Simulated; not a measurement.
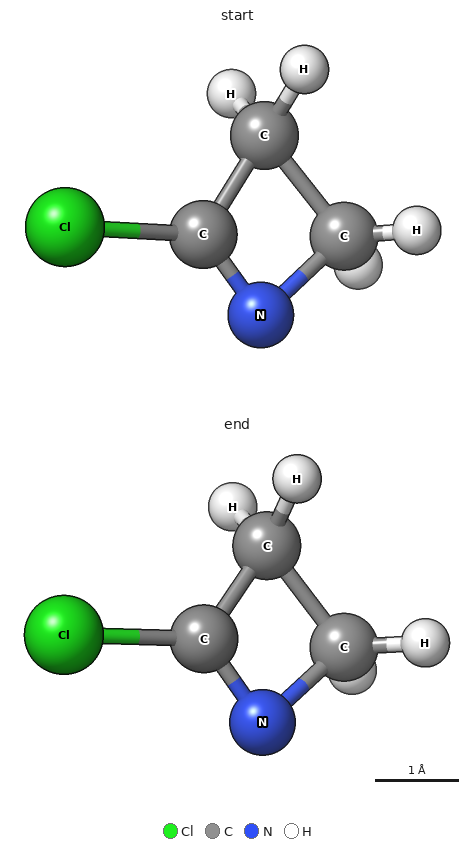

The structure of C$_{3}$H$_{4}$ClN before (top) and after (bottom) a relaxation, at one scale.

A ball-and-stick model, seen at a tilt.

All numbers below come from an electronic-structure code, RKS wPBEh/def2-TZVP.

The input:
```yaml
crystal:
  periodic: [false, false, false]
  atoms:
    - {symbol: Cl, position_ang: [-1.148340, -2.481031, -0.983886]}
    - {symbol: C, position_ang: [-0.170678, -0.867120, -0.577870]}
    - {symbol: N, position_ang: [0.978025, -0.667013, -0.854490]}
    - {symbol: C, position_ang: [0.844449, 0.487447, 0.066020]}
    - {symbol: C, position_ang: [-0.643398, 0.150778, 0.384903]}
    - {symbol: H, position_ang: [0.993055, 1.446305, -0.634940]}
    - {symbol: H, position_ang: [1.428583, 0.677911, 0.767178]}
    - {symbol: H, position_ang: [-1.432268, 0.768188, 0.064268]}
    - {symbol: H, position_ang: [-0.804759, 0.114969, 1.447522]}
basis:
  gaussian: {orbitals: def2-TZVP}
hamiltonian: {xc: {name: wPBEh}, pseudopotentials: {relativity: scalar}}
relax: {f_tol: 0.001, max_steps: 2}
output: {forces: true}
```

Run as
```bash
dft run in.yaml --threads 2 --pin off --events-out ev --progress --plain --max-ram 4352MiB
```

What changed between the two?

The relaxation stopped without meeting its thresholds, so the last structure isn't shown to be converged. The input was poor on purpose: steps. Over 1 geometry step the energy falls by 34.6 kcal/mol. Largest force component: 8.7 eV/Å at the start, 2.9 eV/Å at the end. The atom that moves furthest after the best rigid fit is H9 (0.14 Å). By element the largest moves are H 0.14 Å, C 0.12 Å, Cl 0.09 Å, N 0.08 Å. Among the contacts that change: C4–H7 0.932 → 1.048 Å, Cl1–C2 1.930 → 1.859 Å, C4–H6 1.197 → 1.131 Å, C2–N3 1.198 → 1.239 Å. Bond angles that change, for instance: C2–C5–H9 131.9° → 120.1°, C4–C5–H9 110.6° → 117.8°, N3–C4–H6 104.4° → 110.4°. Cost: 9 s on 2 threads of Arm Neoverse V2 (shared host).
